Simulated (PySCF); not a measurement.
C$_{10}$H$_{10}$Cl$_{2}$Zr (SMILES [Cl][Zr+2]12345678([Cl])(<-[cH]9[cH]->1[cH]->2[cH-]->3[cH]->49)<-[cH]1[cH]->5[cH]->6[cH-]->7[cH]->81)

```xyz
23

Zr    0.6810   -0.0345   -0.0011
C    -1.3368    0.2296    1.4704
C    -0.4124    1.2163    1.8785
C     0.7017    0.5562    2.4630
C     0.4722   -0.8304    2.3965
C    -0.7783   -1.0409    1.7587
H    -2.3079    0.4124    1.0140
H    -0.5303    2.2941    1.7714
H     1.5947    1.0416    2.8518
H     1.1573   -1.6087    2.7253
H    -1.2381   -2.0081    1.5571
C    -1.2051   -0.6098   -1.5344
C    -0.0575   -1.1840   -2.1211
C     0.8047   -0.1335   -2.5214
C     0.1736    1.0927   -2.2101
C    -1.0589    0.8059   -1.5832
H    -2.0600   -1.1542   -1.1355
H     0.1519   -2.2479   -2.2135
H     1.7914   -0.2507   -2.9665
H     0.5899    2.0838   -2.3780
H    -1.7817    1.5412   -1.2319
Cl    2.3128    1.7415   -0.0075
Cl    2.1932   -1.9228   -0.0041
```

Geometry: PBE0-D3(BJ)/def2-SVP.

The calculation used PBE/pcJ-1 Zr:dyall-v2z Cl:us-pcJ-1, SCF density, gas phase, X2C (PySCF 2.14.0).

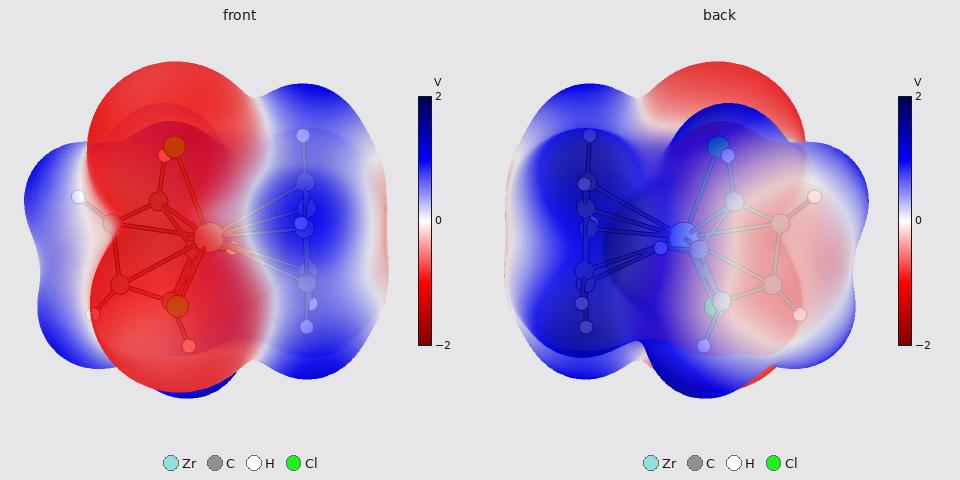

Figure 1. The molecular electrostatic potential painted on the density surface at 0.002 e/bohr³, seen from the front and from behind; red is negative and blue positive.

Question: Describe the electrostatic potential map.

Answer: The most negative region (about −1.2 V, or −28 kcal/mol for a unit charge) lies over Cl22 and Cl23, the most positive (about +1.5 V, or +35 kcal/mol for a unit charge) over H7, H17 and H21.

Question: What dipole moment does the calculation give?

Answer: Its dipole moment is 4.38 D.

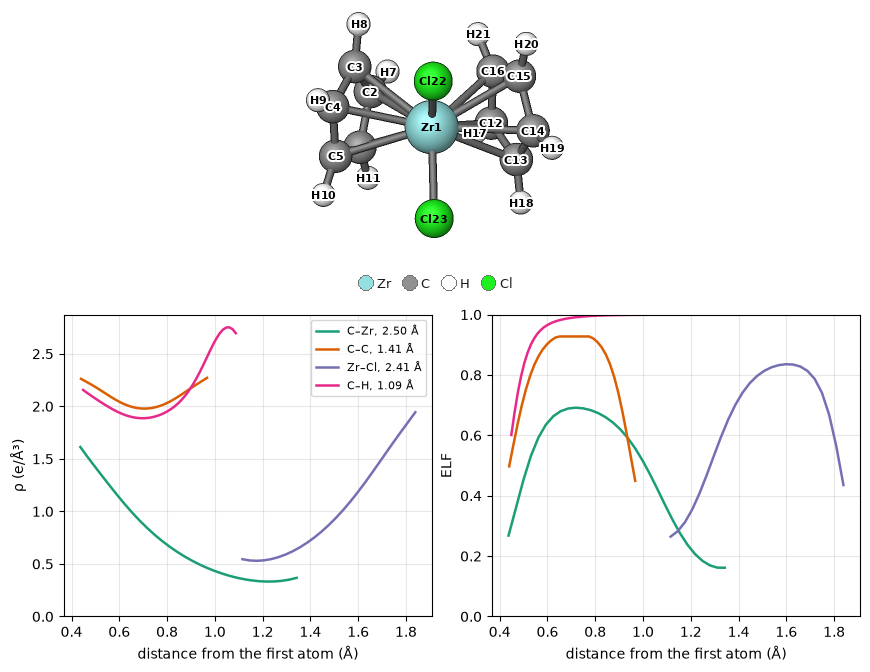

Figure 2. Electron density and ELF along straight lines between neighbouring atoms. The curves leave out the atomic cores. The structure is drawn too.

Question: Compare the contacts.

Answer: C–Zr (2.50 Å): ρ at the midpoint is about 0.33 e/Å³; the ELF peaks at about 0.70 in the valence shell of C, 0.7 Å from its nucleus, and is about 0.20 at the midpoint.
C–C (1.41 Å): the density is about 2 e/Å³ at the midpoint; the ELF peaks at about 0.95 between the atoms, as expected for localised, covalent bonding.
Zr–Cl (2.41 Å): ρ is about 0.53 e/Å³ halfway; the ELF peaks at about 0.85 in the valence shell of Cl, 0.8 Å from its nucleus, and is about 0.35 at the midpoint.
C–H (1.09 Å): ρ is about 2 e/Å³ halfway; the ELF climbs to about 1 towards the hydrogen, as it does in any bond to H; an ordinary covalent bond to hydrogen.

Run time: the PySCF run behind this (23 atoms in its input) took 13 min of wall time on 2 threads of Arm Neoverse V2, with a peak memory of 4.7 GiB. The host was shared, so the time is rough.
